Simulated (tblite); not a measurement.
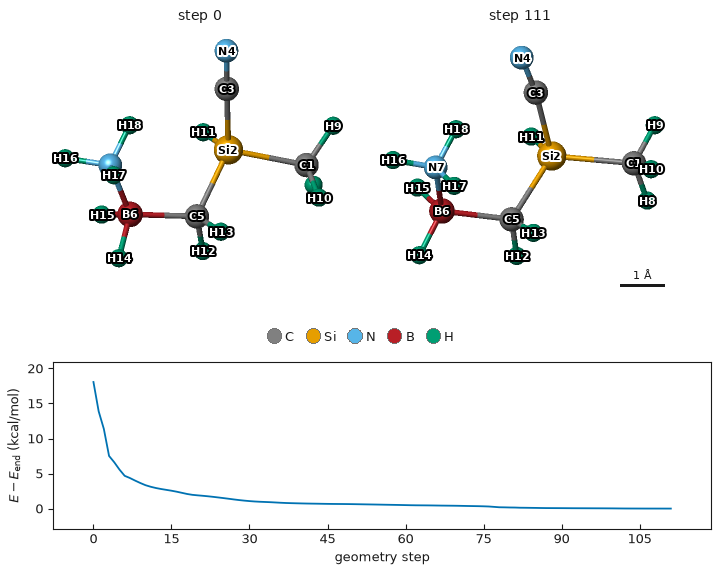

First and last geometry of a relaxation of C3H11BN2Si, with the history of the run. A ball-and-stick model, seen at a tilt.

Level of theory: GFN2-xTB geometry optimisation, gas phase (tblite). 

Read the history and describe the run.

It converged. H10 moves most after the best rigid fit: 0.80 Å. By element the largest moves are H 0.80 Å, N 0.63 Å, C 0.34 Å, B 0.26 Å, Si 0.25 Å. Near-neighbour distances that change, for instance: B6–N7 1.510 → 1.642 Å, Si2–C3 1.819 → 1.885 Å, C5–B6 1.576 → 1.641 Å, Si2–C5 1.828 → 1.890 Å. Bond angles that change, for instance: C5–B6–N7 116.1° → 106.9°, C3–Si2–C5 114.0° → 105.3°, C1–Si2–C5 106.8° → 114.8°. Among other motions, groups turn about C1–Si2 by about 35°, B6–N7 by about 25°, C5–B6 by about 25°. After 111 geometry steps the energy has fallen by 18.1 kcal/mol.

```json
{"step": "0", "E − E(0), kcal/mol": "0.00"}
{"step": "1", "E − E(0), kcal/mol": "-4.18"}
{"step": "2", "E − E(0), kcal/mol": "-6.70"}
{"step": "3", "E − E(0), kcal/mol": "-10.55"}
{"step": "4", "E − E(0), kcal/mol": "-11.46"}
{"step": "5", "E − E(0), kcal/mol": "-12.50"}
{"step": "6", "E − E(0), kcal/mol": "-13.39"}
{"step": "7", "E − E(0), kcal/mol": "-13.70"}
{"step": "8", "E − E(0), kcal/mol": "-14.07"}
{"step": "9", "E − E(0), kcal/mol": "-14.41"}
{"step": "10", "E − E(0), kcal/mol": "-14.73"}
{"step": "15", "E − E(0), kcal/mol": "-15.52"}
{"step": "21", "E − E(0), kcal/mol": "-16.24"}
{"step": "26", "E − E(0), kcal/mol": "-16.66"}
{"step": "31", "E − E(0), kcal/mol": "-17.05"}
{"step": "37", "E − E(0), kcal/mol": "-17.27"}
{"step": "42", "E − E(0), kcal/mol": "-17.36"}
{"step": "47", "E − E(0), kcal/mol": "-17.41"}
{"step": "53", "E − E(0), kcal/mol": "-17.47"}
{"step": "58", "E − E(0), kcal/mol": "-17.54"}
{"step": "63", "E − E(0), kcal/mol": "-17.60"}
{"step": "68", "E − E(0), kcal/mol": "-17.65"}
{"step": "74", "E − E(0), kcal/mol": "-17.72"}
{"step": "79", "E − E(0), kcal/mol": "-17.89"}
{"step": "84", "E − E(0), kcal/mol": "-17.96"}
{"step": "90", "E − E(0), kcal/mol": "-18.00"}
{"step": "95", "E − E(0), kcal/mol": "-18.02"}
{"step": "100", "E − E(0), kcal/mol": "-18.04"}
{"step": "106", "E − E(0), kcal/mol": "-18.06"}
{"step": "111", "E − E(0), kcal/mol": "-18.07"}
```

Cost: the GFN2-xTB geometry optimisation behind this (18 atoms in its input) took 1.4 s of wall time on one thread of Arm Neoverse N1, with a peak memory of 0.18 GiB. The host was shared with other jobs, which can slow a run.
